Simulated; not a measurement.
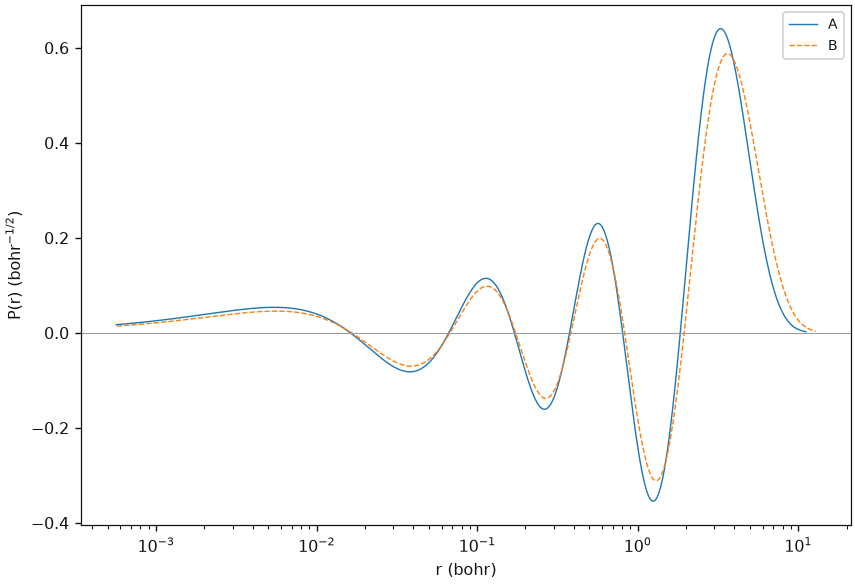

Two nuclei with the same 87 electrons, [Rn] 7s1 (high spin), were computed: Ac²⁺; Ra⁺. Theory: scalar-relativistic Kohn-Sham, LB94 model potential, spin-polarised, spherical densities, finite nucleus (computed with the in-house radial solver).

The plot shows P(r) = r R(r) of the 7s up orbital in both runs (large components where relativistic).

**Assign A and B.**

A is Ac²⁺ (⟨r⟩ = 3.56 bohr, eigenvalue −19.1 eV); B is Ra⁺ (⟨r⟩ = 4.04 bohr, eigenvalue −11.4 eV). The larger nuclear charge pulls the orbital in.

Of two timed runs behind this, the shorter took 5.6 s of wall time and the longer 7.1 s, on one thread (processor not recorded).
